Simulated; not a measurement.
# States layer by layer in puckered PAs bilayer

The density of states of puckered PAs bilayer, projected onto the atoms of each layer (PBE-D3(BJ), 16 × 20 k-points in the plane). Symbols along the top name the layers, the dashed line is the valence edge. The brightest or darkest 1 % of values share one colour.

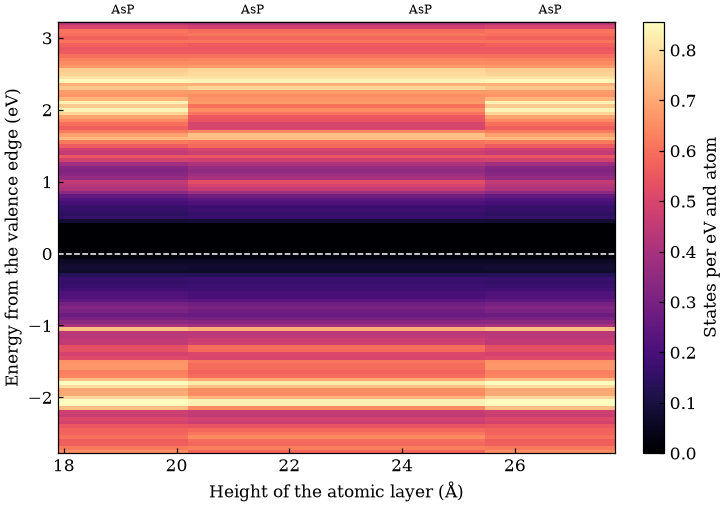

On this mesh of k-points the gap is 0.34 eV, and no layer has states in it. Whether such a sheet can be made isn't tested here.

Values given without a source come from calculations.

Measured cost: 91 s on 4 threads of AMD EPYC 9R14 (Zen 4), shared host (SCF, bands and DOS, PBE-D3(BJ), AsP, 8 atoms, k-mesh 16×20×1, cutoff 420 eV).
